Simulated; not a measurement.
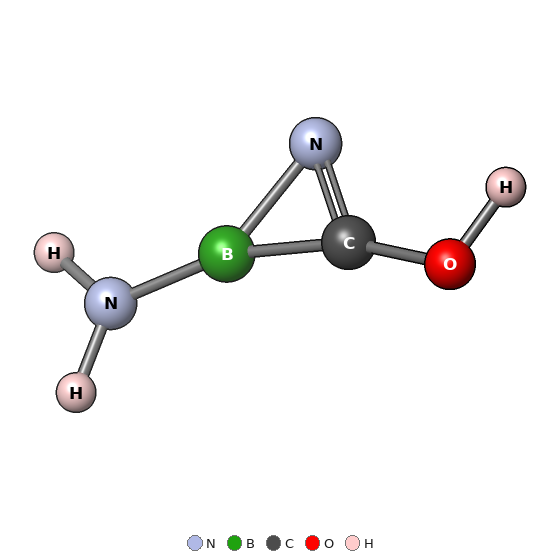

The structure as it stands in the input.

Input file:

```yaml
crystal:
  periodic: [false, false, false]
  atoms:
    - {symbol: N, position_ang: [-0.484446, 1.676007, -0.253916]}
    - {symbol: B, position_ang: [0.025605, 0.397419, -0.115084]}
    - {symbol: N, position_ang: [1.174611, -0.454703, -0.318449]}
    - {symbol: C, position_ang: [0.135246, -1.016232, 0.204557]}
    - {symbol: O, position_ang: [-0.100175, -2.246839, 0.603815]}
    - {symbol: H, position_ang: [0.054384, 2.429896, -0.642817]}
    - {symbol: H, position_ang: [-1.415780, 1.926195, 0.023022]}
    - {symbol: H, position_ang: [0.702654, -2.768843, 0.443072]}
basis:
  gaussian: {orbitals: def2-SVP}
hamiltonian: {xc: {name: PBE}, dispersion: d3bj}
md: {timestep: 0.5 fs, n_steps: 20, ensemble: nvt_nose_hoover, temperature: 700, initial_velocities: maxwell_boltzmann, seed: 965}
```

It was started with:

```sh
dft run in.yaml --threads 2 --pin off --events-out ev --progress --plain --max-ram 4352MiB
```

What the program printed (its end):

```
mean field -6776.14759369 eV, -249.0188310302 hartree, gradient 2.8e-5 eV, S^2 0.000000; 1 other end points of the search recorded, 0 dependent functions left out
the calculation of the forces begins
reference -6776.14762537 eV, -249.0188321946 hartree; 18, 18 occupied and 67, 67 virtual orbitals, 973 factors
md step    20: t =    10.00 fs  T =   332.1 K  F+E_penalty+E_count = -6776.27794504 eV  E_kin = 0.257577 eV  conserved = -6776.02109791 eV  (30 SCF iters)
Total energy: -6776.27797672 eV, -249.0236225183 hartree
Atom 0 at    -0.466997     1.635954    -0.271191 Å, force    -0.142825     0.569130     0.285783 eV/Å
Atom 1 at     0.074046     0.406581     0.006040 Å, force    -0.662025     1.804781    -1.096620 eV/Å
Atom 2 at     1.142407    -0.460466    -0.350238 Å, force     0.959300    -0.293328     0.274019 eV/Å
Atom 3 at     0.085137    -0.994793     0.210640 Å, force     0.698455    -1.036118     0.102023 eV/Å
Atom 4 at    -0.086045    -2.228670     0.573242 Å, force    -0.747984    -1.135132     0.723966 eV/Å
Atom 5 at     0.036036     2.390941    -0.704246 Å, force     0.390486     0.404330    -0.325112 eV/Å
Atom 6 at    -1.453739     1.787463    -0.205164 Å, force    -0.817201     0.279798     0.256568 eV/Å
Atom 7 at     0.817311    -2.596597     0.528278 Å, force     0.321793    -0.593461    -0.220626 eV/Å
Dipole moment:    -0.193856     0.217620     0.028491 e Å
```

The calculation finished and met its thresholds.

The calculation behind this (8 atoms in its input) took 26 s of wall time on 2 threads of Arm Neoverse V1. The host was shared, and the program was a development build.
